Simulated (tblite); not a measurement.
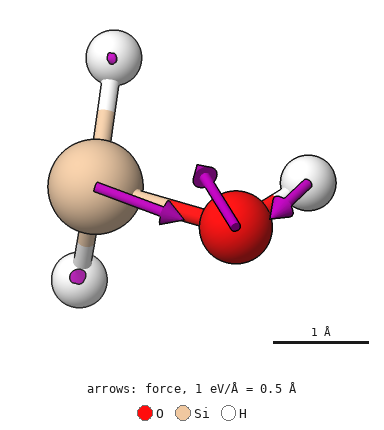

Starting geometry of SiH3O (multiplicity 2) with the computed forces as purple arrows. The picture is a ball-and-stick view, seen at a tilt.

All numbers below come from GFN2-xTB geometry optimisation, gas phase (tblite 0.8.0). 

### Is this structure relaxed? If not, where do the atoms go?

It isn't relaxed: the largest force vector, on the O atom, is 2.29 eV/Å. The final displacements follow the starting forces only in part (cosine between the two patterns 0.44). An H atom moves most after the best rigid fit: 0.26 Å. By element the largest moves are H 0.26 Å, O 0.18 Å, Si 0.09 Å. Some distances before and after: O–Si 1.742 → 1.625 Å, H–O 0.988 → 0.958 Å, H–Si 1.476 → 1.457 Å. Among the angles between lasting bonds that change: Si–O–H 109.7° → 123.0°, O–Si–H 106.4° → 111.5°, H–Si–H 111.6° → 113.9°. Among other motions, groups turn about O–Si by about 30°. Over 32 geometry steps the energy falls by 22.2 kJ/mol. The run took 0.07 s on 1 thread of Arm Neoverse V1, on a shared host.
